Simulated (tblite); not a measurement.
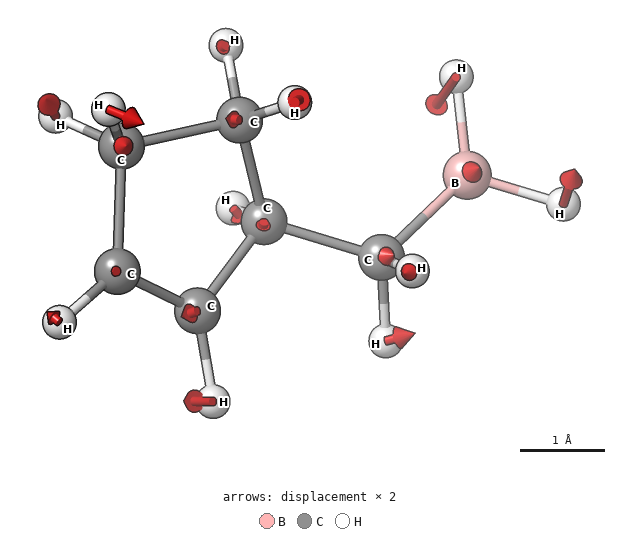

This is a relaxation of C6H11B. The starting structure is drawn; red arrows show the displacements, magnified 2 times. The two geometries are superimposed by the best rigid fit.

A ball-and-stick model, seen at a tilt.

The calculation used GFN2-xTB geometry optimisation, gas phase in tblite 0.8.0. 

Atoms of which element are displaced furthest, and by how much?

Answer. Hydrogen: up to 0.52 Å, against 0.18 Å for boron.

What did the optimiser do to the structure, and how much energy did it gain?

Answer. An H atom moves most after the best rigid fit: 0.52 Å. Largest moves by element: H 0.52 Å, B 0.18 Å, C 0.15 Å. Some distances before and after: C–C 1.468 → 1.534 Å, C–C 1.481 → 1.544 Å, C–H 1.134 → 1.095 Å, B–H 1.200 → 1.170 Å. Among the angles between lasting bonds that change: C–C–H 103.4° → 111.9°, C–C–H 117.2° → 109.2°, C–C–H 128.1° → 121.4°. Over 67 geometry steps the energy falls by 0.596 eV. Cost: 0.39 s on 1 thread of Arm Neoverse V1 (shared host).
